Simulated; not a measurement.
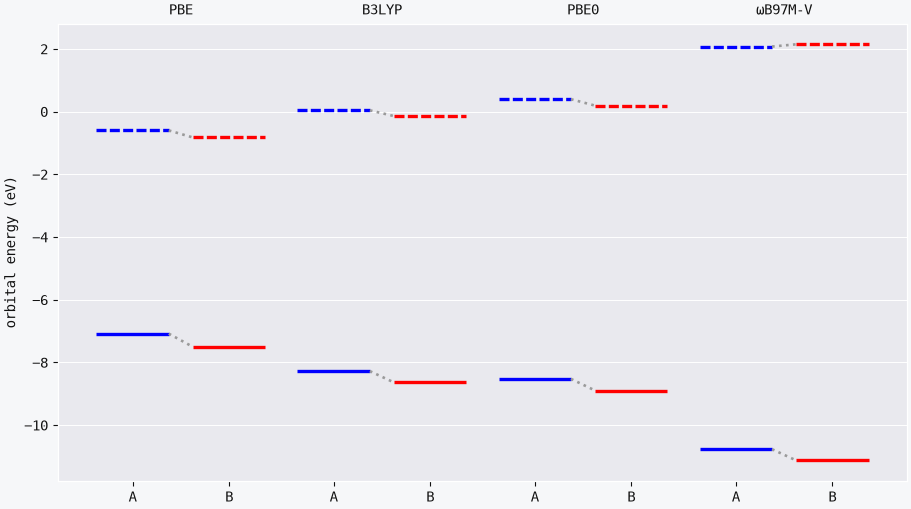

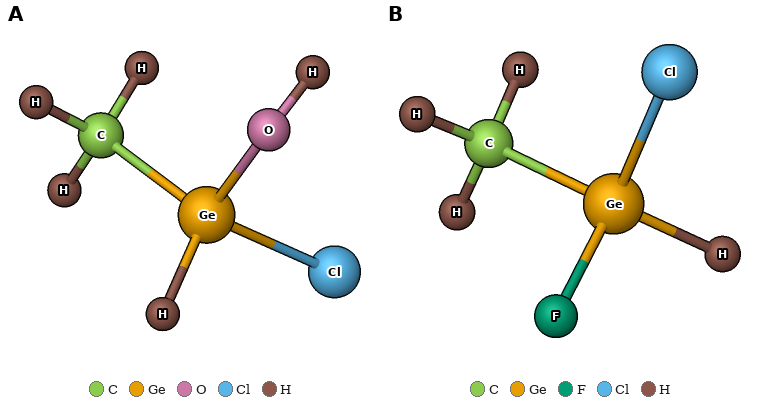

One change: A, CH₅ClGeO (SMILES [CH3][Ge@H]([OH])[Cl]), becomes B, CH₄ClFGe (SMILES [CH3][Ge@H]([F])[Cl]). OH on Ge is replaced by F. HOMO (solid) and LUMO (dashed) computed in def2-TZVPP at PBE0-D4/def2-TZVP geometries, both minima by their frequencies, gas phase. Empty levels above zero depend strongly on the basis.

What does the change do to HOMO and LUMO?

Answer. PBE: the HOMO falls by 0.42 eV, the LUMO falls by 0.23 eV, and the separation goes from 6.48 to 6.68 eV. B3LYP: the HOMO falls by 0.36 eV, the LUMO falls by 0.18 eV, and the separation goes from 8.32 to 8.50 eV. PBE0: the HOMO falls by 0.37 eV, the LUMO falls by 0.20 eV, and the separation goes from 8.92 to 9.09 eV. ωB97M-V: the HOMO falls by 0.36 eV, the LUMO rises by 0.07 eV, and the separation goes from 12.84 to 13.27 eV.

Do the functionals agree on the effect?

Answer. Not on every direction; the HOMO shift lies between −0.42 and −0.36 eV and the LUMO shift between −0.23 and 0.07 eV, while the separations themselves differ by up to 6.6 eV between functionals.
